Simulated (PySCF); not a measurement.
**Atomic calculation, with input and output: Te²⁺**

System: Te²⁺, configuration 1s2 2s2 2p6 3s2 3p6 3d10 4s2 4p6 4d10 5s2 5p2, multiplicity 3.
Method: unrestricted PBE, aug-cc-pwCVTZ-PP with ECP28, scalar-relativistic core potential (PySCF).

## Output (extracts)
```
damping factor = 0
level_shift factor = 0
DIIS = <class 'pyscf.scf.diis.CDIIS'>
diis_start_cycle = 1
diis_space = 10
diis_damp = 0
SCF conv_tol = 1e-09
SCF conv_tol_grad = None
number electrons alpha = 12  beta = 10
XC functionals = PBE
    J. P. Perdew, K. Burke, and M. Ernzerhof.,  Phys. Rev. Lett. 77, 3865 (1996)
    J. P. Perdew, K. Burke, and M. Ernzerhof.,  Phys. Rev. Lett. 78, 1396 (1997)
    J. P. Perdew, K. Burke, and M. Ernzerhof.,  Phys. Rev. Lett. 77, 3865 (1996)
    J. P. Perdew, K. Burke, and M. Ernzerhof.,  Phys. Rev. Lett. 78, 1396 (1997)
cycle= 1 E= -266.965107268428  delta_E= -0.00907  |g|= 0.031  |ddm|= 0.395
cycle= 2 E= -266.965191480973  delta_E= -8.42e-05  |g|= 0.0197  |ddm|= 0.0531
cycle= 3 E= -266.965239562997  delta_E= -4.81e-05  |g|= 0.00256  |ddm|= 0.0225
cycle= 4 E= -266.965240699269  delta_E= -1.14e-06  |g|= 7.59e-05  |ddm|= 0.00303
cycle= 5 E= -266.965240701946  delta_E= -2.68e-09  |g|= 1.33e-05  |ddm|= 0.000152
cycle= 6 E= -266.965240702001  delta_E= -5.5e-11  |g|= 2.18e-06  |ddm|= 2.65e-05
converged SCF energy = -266.965240702001  <S^2> = 2.001413  2S+1 = 3.0009419
```

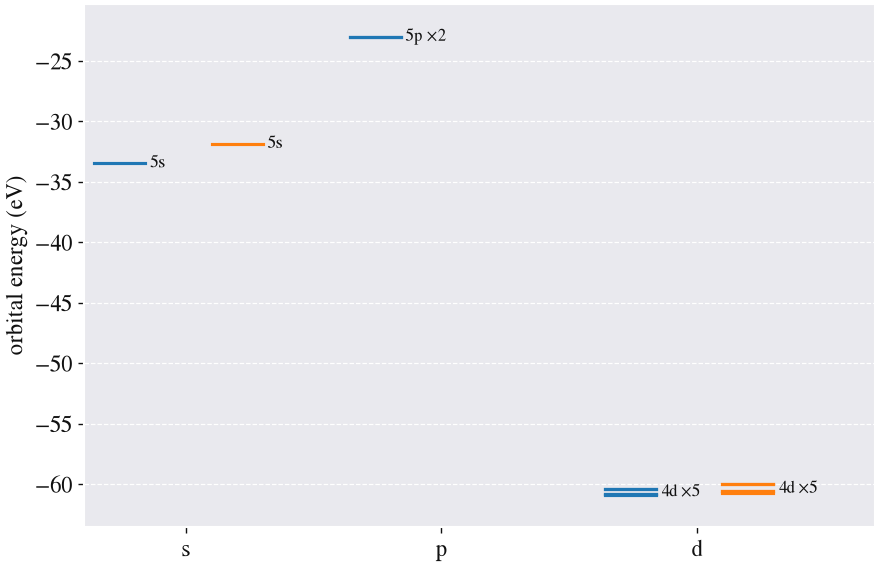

Orbital energies of the mean field, from the top down to −60.9 eV, by angular momentum, α spin at the left of each column and β at the right; ×n counts the orbitals under one label. The highest filled orbital is 5p α at −23.0 eV, the lowest empty one p α at −23.0 eV.

## Input file
```python
from pyscf import gto, scf, dft, mp, cc
mol = gto.M(atom="Te 0 0 0", charge=2, spin=2, symmetry="D2h",
            basis="aug-cc-pwCVTZ-PP",
            ecp="aug-cc-pwCVTZ-PP")
mf = dft.UKS(mol, xc="PBE")
mf.irrep_nelec = {'Ag': (4, 4), 'B1g': (1, 1), 'B2g': (1, 1), 'B3g': (1, 1), 'B1u': (2, 1), 'B2u': (2, 1), 'B3u': (1, 1)}
mf.kernel()
```

The script is an equivalent of what the driver set up; the driver started from orbitals of its own, so the log can be shorter than this script's would be, and it computed the properties (radii, ⟨L²⟩, response) afterwards. It held the occupations shell by shell, which the script's counts by irreducible representation don't always enforce.

## Key numbers

| quantity | value |
| --- | --- |
| outcome | converged |
| total energy (valence electrons, under a core potential) | −266.965241 hartree |
| ⟨S²⟩ | 2.001 |
| ⟨L²⟩ | 2.01 |
| SCF iterations | 6 |
| hardware | 1 CPU thread, shared host |
| CPU time | 1.1 s (integrals apart) |
